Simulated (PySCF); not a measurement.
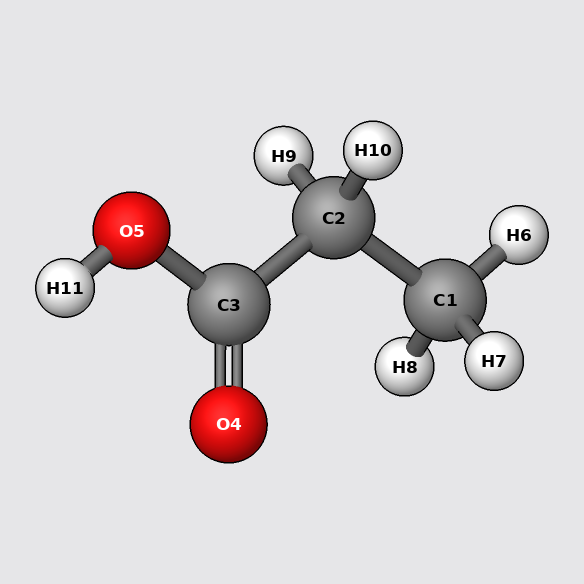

The questions are on isotropic NMR shieldings of the O atoms. The geometry was computed by an optimisation with GFN2-xTB. No frequency run is at hand to confirm it as a minimum. Level of theory: GIAO PBE0/pcSseg-1 NMR shielding, non-relativistic, gas phase (PySCF 2.14.0).

List the isotropic NMR shieldings of the O atoms.

```csv
atom,σ (ppm)
O4,−101.3
O5,126.8
```

Cost: the PBE0/pcSseg-1 NMR shielding run behind this (11 atoms in its input) took 8.9 s of wall time on one thread (processor not recorded).
